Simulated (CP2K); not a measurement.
**A workflow on HNO3 (SMILES O=[N+]([O-])O)**

We compute a geometry optimisation (DFTB2-UFF), then a geometry optimisation (DFTB2-UFF), then a structure relaxation (DFTB2-UFF), then a geometry optimisation (DFTB2-UFF), then a geometry optimisation (DFTB2-UFF), then a structure relaxation (DFTB2-UFF) of HNO3. 

The results are computed with CP2K 2026.2.

### Step 1. The structure to begin with

HNO3: 5 atoms, total charge 0, spin state singlet. SMILES: `O=[N+]([O-])O`. One bond was lengthened or shortened from a relaxed shape. The run starts from this shape.

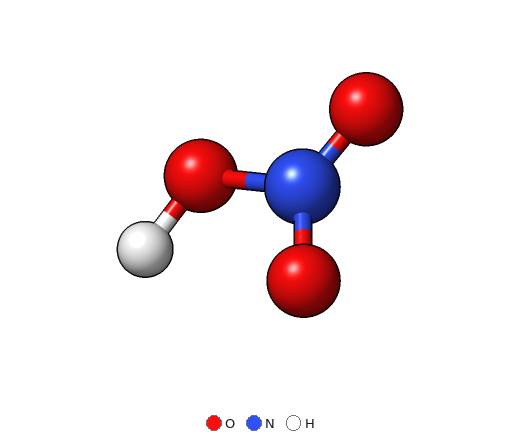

The structure, seen from a chosen angle (oxygen red, nitrogen blue, hydrogen white).

### Step 2. A structure relaxation at DFTB2-UFF (held atoms (2, 1), held value 1.0572 angstrom, restraint k 0.5 a.u.) (run 1)

mol.inp reads:

```
&GLOBAL
  PROJECT mol
  RUN_TYPE GEO_OPT
  PRINT_LEVEL LOW
&END GLOBAL

# ionic moves
&MOTION
  &GEO_OPT
    OPTIMIZER BFGS
    MAX_ITER 100
    MAX_FORCE 0.001
    RMS_FORCE 6.7E-04
  &END GEO_OPT
  &CONSTRAINT
    &COLLECTIVE
      COLVAR 1
      INTERMOLECULAR T
      TARGET [angstrom] 1.0572
      &RESTRAINT
        K 0.5
      &END RESTRAINT
    &END COLLECTIVE
  &END CONSTRAINT
  &PRINT
    &TRAJECTORY
      &EACH
        GEO_OPT 1
      &END EACH
    &END TRAJECTORY
    &FORCES ON
      &EACH
        GEO_OPT 1
      &END EACH
    &END FORCES
    &RESTART OFF
    &END RESTART
    &RESTART_HISTORY OFF
    &END RESTART_HISTORY
  &END PRINT
&END MOTION

&FORCE_EVAL
  METHOD QUICKSTEP
  &DFT
    CHARGE 0
    MULTIPLICITY 1
    &QS
      METHOD DFTB
      EPS_DEFAULT 1.0E-10
      &DFTB
        SELF_CONSISTENT T
        DISPERSION T
        &PARAMETER
          PARAM_FILE_PATH DFTB/scc
          PARAM_FILE_NAME scc_parameter
          UFF_FORCE_FIELD uff_table
        &END PARAMETER
      &END DFTB
    &END QS
    &POISSON
      PERIODIC NONE
      POISSON_SOLVER ANALYTIC
    &END POISSON
    &SCF
      SCF_GUESS ATOMIC
      EPS_SCF 1.0E-07
      MAX_SCF 100
      ADDED_MOS 2
      &DIAGONALIZATION
        ALGORITHM STANDARD
      &END DIAGONALIZATION
      &MIXING
        METHOD DIRECT_P_MIXING
        ALPHA 0.4
      &END MIXING
    &END SCF
    &PRINT
      &MOMENTS
        PERIODIC F
        REFERENCE COM
        MAX_MOMENT 1
      &END MOMENTS
      &MULLIKEN OFF
      &END MULLIKEN
      &HIRSHFELD OFF
      &END HIRSHFELD
    &END PRINT
  &END DFT
  &SUBSYS
    # vacuum box
    &CELL
      ABC [angstrom] 10.2 10.1 9.5
      PERIODIC NONE
    &END CELL
    &COORD
      UNIT bohr
      O      2.2921168    -0.5993229     1.3172412
      N      0.4922737    -0.5719067     0.4505863
      O     -1.0741770    -2.1670245     0.3087435
      O     -0.1204133     1.7090494    -0.7038852
      H     -1.7897407     1.6322320    -1.4689408
    &END COORD
    &TOPOLOGY
      &CENTER_COORDINATES
      &END CENTER_COORDINATES
    &END TOPOLOGY
    &COLVAR
      &DISTANCE
        ATOMS 2 1
      &END DISTANCE
    &END COLVAR
  &END SUBSYS
&END FORCE_EVAL
```

On the command line:

```bash
$ OMP_NUM_THREADS=1 cp2k.psmp mol.inp > mol.out
```

The log of the run:

```text
CP2K| version string:                                       CP2K version 2026.2
[...]
 GLOBAL| Method name                                                        CP2K
[...]
 GLOBAL| Run type                                                        GEO_OPT
[...]
                             - Atoms:                                          5
[...]
                             - Spherical basis functions:                     17
[...]
 Number of electrons:                                                         24
[...]
     1 P_Mix/Diag. 0.40E+00    0.0     1.34366213       -10.8918156630 -1.09E+01
[...]
  *** SCF run converged in    11 steps ***
[...]
 ENERGY| Total FORCE_EVAL ( QS ) energy [hartree]            -12.608004718974003
[...]
 OPT| Step number                                                              0
[...]
 OPT| Total energy [hartree]                                      -12.6080047190
[...]
 OPT| Step number                                                              8
[...]
 OPT| Total energy [hartree]                                      -12.6450938273
[...]
 OPT| Step number                                                              9
[...]
 OPT| Total energy [hartree]                                      -12.6450938366
[...]
 ***                    GEOMETRY OPTIMIZATION COMPLETED                      ***
[...]
    10 DIIS/Diag.  0.54E-08    0.0     5.7873E-09       -12.6542451586 -1.42E-14
  *** SCF run converged in    10 steps ***
[...]
 TB_DIPOLE| Moment [Debye]         -0.91456209       1.01029059      -0.81731284
 TB_DIPOLE| Derivative [a.u.]       0.00000000       0.00000000       0.00000000
 ENERGY| Total FORCE_EVAL ( QS ) energy [hartree]            -12.645093836566728
[...]
```

Run time: 0.34 s. Hardware: 1 thread of Arm Neoverse V2, shared host.

Steps, from the record of the run:

```tsv
step	energy from the first frame kept (eV)
1	0.0000
2	-0.5438
3	-0.5610
4	-0.5763
5	-0.5778
6	-0.5791
7	-0.5788
8	-0.5792
9	-0.5792
10	-0.5792
```

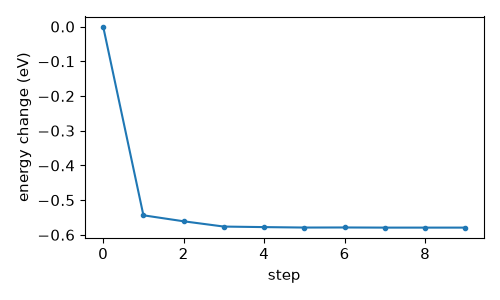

Energy along the run.

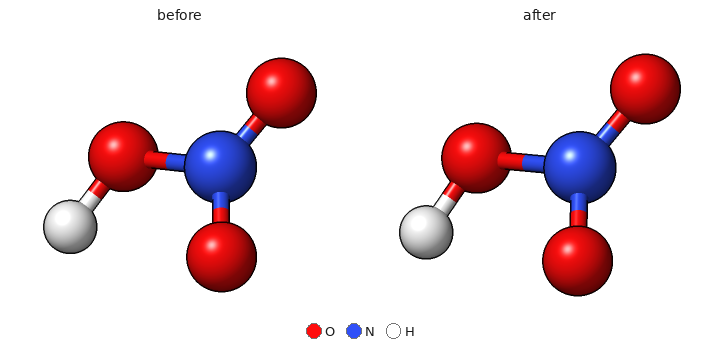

Before and after, at one scale.

After the run. Bond lengths: O1–N2 1.129 Å, N2–O3 1.215 Å, N2–O4 1.473 Å, O4–H5 0.995 Å. Angles: O1–N2–O3 132.1°, O1–N2–O4 115.5°, O3–N2–O4 112.4°, N2–O4–H5 107.6°.

### Step 3. A geometry optimisation at DFTB2-UFF (held atoms (2, 1), held value 1.1159 angstrom, restraint k 0.5 a.u.) (run 2)

job.inp reads:

```
&GLOBAL
    PROJECT_NAME job
    RUN_TYPE GEO_OPT
    PRINT_LEVEL LOW
&END
&FORCE_EVAL
    METHOD QS
    &DFT
        CHARGE 0
        MULTIPLICITY 1
        &QS
            METHOD DFTB
            EPS_DEFAULT 1.0E-10
            &DFTB
                SELF_CONSISTENT T
                DISPERSION T
                &PARAMETER
                    PARAM_FILE_PATH DFTB/scc
                    PARAM_FILE_NAME scc_parameter
                    UFF_FORCE_FIELD uff_table
                &END
            &END
        &END
        &POISSON
            PERIODIC NONE
            POISSON_SOLVER ANALYTIC
        &END
        &SCF
            SCF_GUESS ATOMIC
            EPS_SCF 1.0E-07
            MAX_SCF 100
            ADDED_MOS 2
            &DIAGONALIZATION
                ALGORITHM STANDARD
            &END
            &MIXING
                METHOD DIRECT_P_MIXING
                ALPHA 0.4
            &END
        &END
        &PRINT
            &MOMENTS
                PERIODIC F
                REFERENCE COM
                MAX_MOMENT 1
            &END
            &MULLIKEN OFF
            &END
            &HIRSHFELD OFF
            &END
        &END
    &END
    &SUBSYS
        &CELL
            ABC [angstrom] 10.2 10.1 9.5
            PERIODIC NONE
        &END
        &COORD
            UNIT bohr
            O      2.3920512    -0.6008460     1.3653611
            N      0.4922737    -0.5719067     0.4505863
            O     -1.0741770    -2.1670245     0.3087435
            O     -0.1204133     1.7090494    -0.7038852
            H     -1.7897407     1.6322320    -1.4689408
        &END
        &TOPOLOGY
            &CENTER_COORDINATES
            &END
        &END
        &COLVAR
            &DISTANCE
                ATOMS 2 1
            &END
        &END
    &END
&END
&MOTION
    &GEO_OPT
        OPTIMIZER BFGS
        MAX_ITER 100
        MAX_FORCE 0.001
        RMS_FORCE 6.7E-04
    &END
    &CONSTRAINT
        &COLLECTIVE
            COLVAR 1
            INTERMOLECULAR T
            TARGET [angstrom] 1.1159
            &RESTRAINT
                K 0.5
            &END
        &END
    &END
    &PRINT
        &TRAJECTORY
            &EACH
                GEO_OPT 1
            &END
        &END
        &FORCES ON
            &EACH
                GEO_OPT 1
            &END
        &END
        &RESTART OFF
        &END
        &RESTART_HISTORY OFF
        &END
    &END
&END
```

On the command line:

```bash
$ OMP_NUM_THREADS=1 cp2k.psmp -i job.inp -o job.out
```

The log of the run:

```text
CP2K| version string:                                       CP2K version 2026.2
[...]
 GLOBAL| Method name                                                        CP2K
[...]
 GLOBAL| Run type                                                        GEO_OPT
[...]
                             - Atoms:                                          5
[...]
                             - Spherical basis functions:                     17
[...]
 Number of electrons:                                                         24
[...]
     1 P_Mix/Diag. 0.40E+00    0.0     1.31763204       -10.9888248826 -1.10E+01
[...]
  *** SCF run converged in    11 steps ***
[...]
 ENERGY| Total FORCE_EVAL ( QS ) energy [hartree]            -12.643183316507443
[...]
 OPT| Step number                                                              0
[...]
 OPT| Total energy [hartree]                                      -12.6431833165
[...]
 OPT| Step number                                                              8
[...]
 OPT| Total energy [hartree]                                      -12.6567058844
[...]
 OPT| Step number                                                              9
[...]
 OPT| Total energy [hartree]                                      -12.6567058899
[...]
 ***                    GEOMETRY OPTIMIZATION COMPLETED                      ***
[...]
     7 DIIS/Diag.  0.66E-07    0.0     0.00000003       -12.6595140244 -1.39E-12
  *** SCF run converged in     7 steps ***
[...]
 TB_DIPOLE| Moment [Debye]         -1.17721271       1.11937340      -0.98352932
 TB_DIPOLE| Derivative [a.u.]       0.00000000       0.00000000       0.00000000
 ENERGY| Total FORCE_EVAL ( QS ) energy [hartree]            -12.656705889888855
[...]
```

It took 0.34 s on 1 thread of Arm Neoverse V2, shared host.

Step by step:

```tsv
step	energy from the first frame kept (eV)
1	0.0000
2	-0.1674
3	-0.1727
4	-0.1790
5	-0.1803
6	-0.1810
7	-0.1810
8	-0.1811
9	-0.1811
10	-0.1811
```

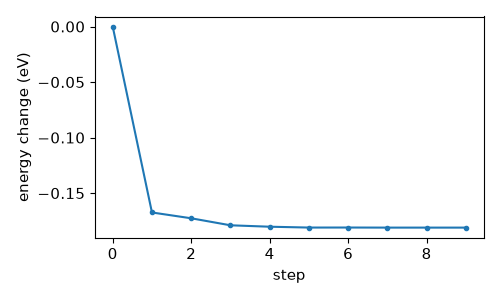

Energy along the run.

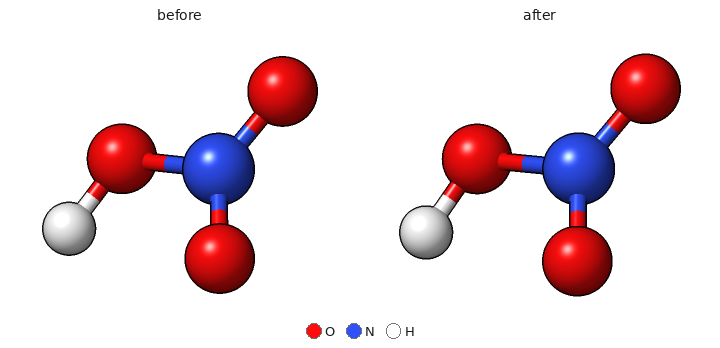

Before and after, at one scale.

After the run. Bond lengths: O1–N2 1.156 Å, N2–O3 1.212 Å, N2–O4 1.459 Å, O4–H5 0.995 Å. Angles: O1–N2–O3 131.4°, O1–N2–O4 115.4°, O3–N2–O4 113.3°, N2–O4–H5 108.1°.

### Step 4. A structure relaxation at DFTB2-UFF (held atoms (2, 1), held value 1.1746 angstrom, restraint k 0.5 a.u.) (run 3)

job.inp reads:

```
&GLOBAL
  PROJECT_NAME job
  RUN_TYPE GEO_OPT
  PRINT_LEVEL LOW
&END GLOBAL
&FORCE_EVAL
  METHOD QS
  &DFT
    &QS
      METHOD DFTB
      EPS_DEFAULT 1.0E-10
      &DFTB
        SELF_CONSISTENT T
        DISPERSION T
        &PARAMETER
          PARAM_FILE_PATH DFTB/scc
          PARAM_FILE_NAME scc_parameter
          UFF_FORCE_FIELD uff_table
        &END PARAMETER
      &END DFTB
    &END QS
    &POISSON
      PERIODIC NONE
      POISSON_SOLVER ANALYTIC
    &END POISSON
    &SCF
      SCF_GUESS ATOMIC
      EPS_SCF 1.0E-07
      MAX_SCF 100
      ADDED_MOS 2
      &DIAGONALIZATION
        ALGORITHM STANDARD
      &END DIAGONALIZATION
      &MIXING
        METHOD DIRECT_P_MIXING
        ALPHA 0.4
      &END MIXING
    &END SCF
    &PRINT
      &MOMENTS
        PERIODIC F
        REFERENCE COM
        MAX_MOMENT 1
      &END MOMENTS
      &MULLIKEN OFF
      &END MULLIKEN
      &HIRSHFELD OFF
      &END HIRSHFELD
    &END PRINT
  &END DFT
  &SUBSYS
    &CELL
      ABC 10.3 10.1 9.5
      PERIODIC NONE
    &END CELL
    &COORD
      UNIT bohr
      O      2.4919856    -0.6023672     1.4134811
      N      0.4922737    -0.5719067     0.4505863
      O     -1.0741770    -2.1670245     0.3087435
      O     -0.1204133     1.7090494    -0.7038852
      H     -1.7897407     1.6322320    -1.4689408
    &END COORD
    &TOPOLOGY
      &CENTER_COORDINATES
      &END CENTER_COORDINATES
    &END TOPOLOGY
    &COLVAR
      &DISTANCE
        ATOMS 2 1
      &END DISTANCE
    &END COLVAR
  &END SUBSYS
&END FORCE_EVAL
&MOTION
  &GEO_OPT
    OPTIMIZER BFGS
    MAX_ITER 100
    MAX_FORCE 0.001
    RMS_FORCE 6.7E-04
  &END GEO_OPT
  &CONSTRAINT
    &COLLECTIVE
      COLVAR 1
      INTERMOLECULAR T
      TARGET [angstrom] 1.1746
      &RESTRAINT
        K 0.5
      &END RESTRAINT
    &END COLLECTIVE
  &END CONSTRAINT
  &PRINT
    &TRAJECTORY
      &EACH
        GEO_OPT 1
      &END EACH
    &END TRAJECTORY
    &FORCES ON
      &EACH
        GEO_OPT 1
      &END EACH
    &END FORCES
    &RESTART OFF
    &END RESTART
    &RESTART_HISTORY OFF
    &END RESTART_HISTORY
  &END PRINT
&END MOTION
```

On the command line:

```bash
$ OMP_NUM_THREADS=1 cp2k.psmp -i job.inp -o job.out
```

The log of the run:

```text
CP2K| version string:                                       CP2K version 2026.2
[...]
 GLOBAL| Method name                                                        CP2K
[...]
 GLOBAL| Run type                                                        GEO_OPT
[...]
                             - Atoms:                                          5
[...]
                             - Spherical basis functions:                     17
[...]
 Number of electrons:                                                         24
[...]
     1 P_Mix/Diag. 0.40E+00    0.0     1.29045555       -11.0592401698 -1.11E+01
[...]
  *** SCF run converged in    10 steps ***
[...]
 ENERGY| Total FORCE_EVAL ( QS ) energy [hartree]            -12.657895448182742
[...]
 OPT| Step number                                                              0
[...]
 OPT| Total energy [hartree]                                      -12.6578954482
[...]
 OPT| Step number                                                              5
[...]
 OPT| Total energy [hartree]                                      -12.6619270652
[...]
 OPT| Step number                                                              6
[...]
 OPT| Total energy [hartree]                                      -12.6619288737
[...]
 ***                    GEOMETRY OPTIMIZATION COMPLETED                      ***
[...]
     8 DIIS/Diag.  0.40E-07    0.0     0.00000006       -12.6621374309 -2.47E-13
  *** SCF run converged in     8 steps ***
[...]
 TB_DIPOLE| Moment [Debye]         -1.44948753       1.22928196      -1.15202221
 TB_DIPOLE| Derivative [a.u.]       0.00000000       0.00000000       0.00000000
 ENERGY| Total FORCE_EVAL ( QS ) energy [hartree]            -12.661928873726952
[...]
```

It took 0.32 s on 1 thread of Arm Neoverse V2, shared host.

Steps, from the record of the run:

```tsv
step	energy from the first frame kept (eV)
1	0.0000
2	-0.0242
3	-0.0264
4	-0.0282
5	-0.0289
6	-0.0290
7	-0.0290
```

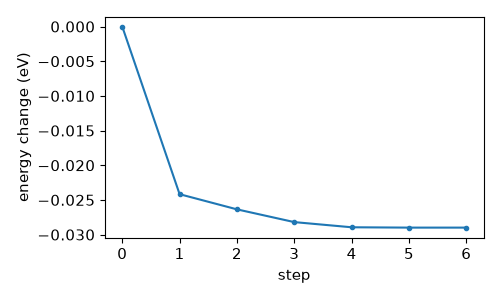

Energy along the run.

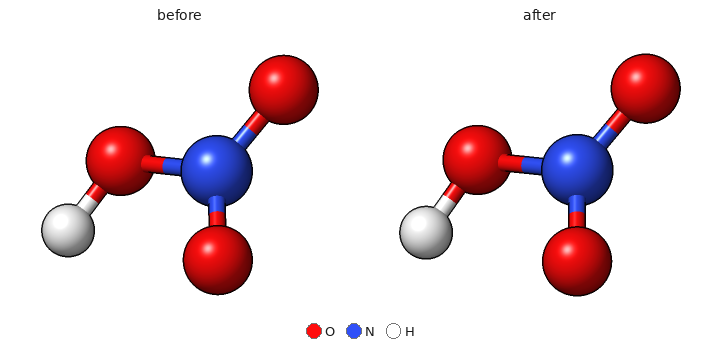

Before and after, at one scale.

After the run. Bond lengths: O1–N2 1.185 Å, N2–O3 1.209 Å, N2–O4 1.444 Å, O4–H5 0.996 Å. Angles: O1–N2–O3 130.6°, O1–N2–O4 115.2°, O3–N2–O4 114.2°, N2–O4–H5 108.6°.

### Step 5. A geometry optimisation at DFTB2-UFF (held atoms (2, 1), held value 1.2334 angstrom, restraint k 0.5 a.u.) (run 4)

molecule.inp reads:

```
&GLOBAL
    PROJECT molecule
    RUN_TYPE GEO_OPT
    PRINT_LEVEL LOW
&END
&FORCE_EVAL
    METHOD Quickstep
    &DFT
        CHARGE 0
        MULTIPLICITY 1
        &QS
            METHOD DFTB
            EPS_DEFAULT 1.0E-10
            &DFTB
                SELF_CONSISTENT T
                DISPERSION T
                &PARAMETER
                    PARAM_FILE_PATH DFTB/scc
                    PARAM_FILE_NAME scc_parameter
                    UFF_FORCE_FIELD uff_table
                &END
            &END
        &END
        &POISSON
            PERIODIC NONE
            POISSON_SOLVER ANALYTIC
        &END
        &SCF
            SCF_GUESS ATOMIC
            EPS_SCF 1.0E-07
            MAX_SCF 100
            ADDED_MOS 2
            &DIAGONALIZATION
                ALGORITHM STANDARD
            &END
            &MIXING
                METHOD DIRECT_P_MIXING
                ALPHA 0.4
            &END
        &END
        &PRINT
            &MOMENTS
                PERIODIC F
                REFERENCE COM
                MAX_MOMENT 1
            &END
            &MULLIKEN OFF
            &END
            &HIRSHFELD OFF
            &END
        &END
    &END
    &SUBSYS
        &CELL
            ABC [angstrom] 10.3 10.1 9.6
            PERIODIC NONE
        &END
        &COORD
            UNIT bohr
            O      2.5920920    -0.6038922     1.4616824
            N      0.4922737    -0.5719067     0.4505863
            O     -1.0741770    -2.1670245     0.3087435
            O     -0.1204133     1.7090494    -0.7038852
            H     -1.7897407     1.6322320    -1.4689408
        &END
        &TOPOLOGY
            &CENTER_COORDINATES
            &END
        &END
        &COLVAR
            &DISTANCE
                ATOMS 2 1
            &END
        &END
    &END
&END
&MOTION
    &GEO_OPT
        OPTIMIZER BFGS
        MAX_ITER 100
        MAX_FORCE 0.001
        RMS_FORCE 6.7E-04
    &END
    &CONSTRAINT
        &COLLECTIVE
            COLVAR 1
            INTERMOLECULAR T
            TARGET [angstrom] 1.2334
            &RESTRAINT
                K 0.5
            &END
        &END
    &END
    &PRINT
        &TRAJECTORY
            &EACH
                GEO_OPT 1
            &END
        &END
        &FORCES ON
            &EACH
                GEO_OPT 1
            &END
        &END
        &RESTART OFF
        &END
        &RESTART_HISTORY OFF
        &END
    &END
&END
```

On the command line:

```bash
$ OMP_NUM_THREADS=1 cp2k.psmp -i molecule.inp > molecule.out 2>&1
```

The log of the run:

```text
CP2K| version string:                                       CP2K version 2026.2
[...]
 GLOBAL| Method name                                                        CP2K
[...]
 GLOBAL| Run type                                                        GEO_OPT
[...]
                             - Atoms:                                          5
[...]
                             - Spherical basis functions:                     17
[...]
 Number of electrons:                                                         24
[...]
     1 P_Mix/Diag. 0.40E+00    0.0     1.26220576       -11.1100526657 -1.11E+01
[...]
  *** SCF run converged in    12 steps ***
[...]
 ENERGY| Total FORCE_EVAL ( QS ) energy [hartree]            -12.658811253577987
[...]
 OPT| Step number                                                              0
[...]
 OPT| Total energy [hartree]                                      -12.6588112536
[...]
 OPT| Step number                                                              5
[...]
 OPT| Total energy [hartree]                                      -12.6614465210
[...]
 OPT| Step number                                                              6
[...]
 OPT| Total energy [hartree]                                      -12.6614479708
[...]
 ***                    GEOMETRY OPTIMIZATION COMPLETED                      ***
[...]
     8 DIIS/Diag.  0.56E-08    0.0     0.00000004       -12.6618342407 -6.39E-14
  *** SCF run converged in     8 steps ***
[...]
 TB_DIPOLE| Moment [Debye]         -1.72452511       1.33092355      -1.32323893
 TB_DIPOLE| Derivative [a.u.]       0.00000000       0.00000000       0.00000000
 ENERGY| Total FORCE_EVAL ( QS ) energy [hartree]            -12.661447970761332
[...]
```

It took 0.3 s on 1 thread of Arm Neoverse V2, shared host.

Step by step:

```tsv
step	energy from the first frame kept (eV)
1	0.0000
2	-0.0091
3	-0.0106
4	-0.0116
5	-0.0119
6	-0.0119
7	-0.0119
```

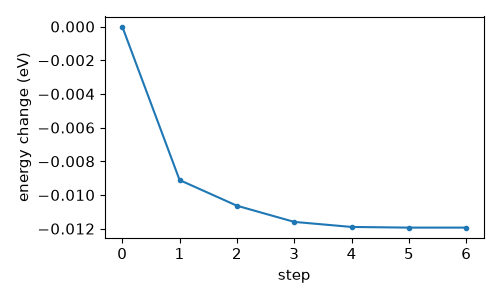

Energy along the run.

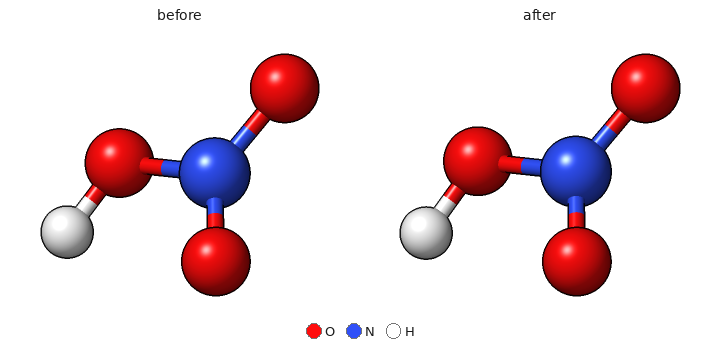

Before and after, at one scale.

After the run. Bond lengths: O1–N2 1.219 Å, N2–O3 1.206 Å, N2–O4 1.429 Å, O4–H5 0.997 Å. Angles: O1–N2–O3 129.8°, O1–N2–O4 115.1°, O3–N2–O4 115.1°, N2–O4–H5 109.2°.

(Continued in part 2 of 2.)
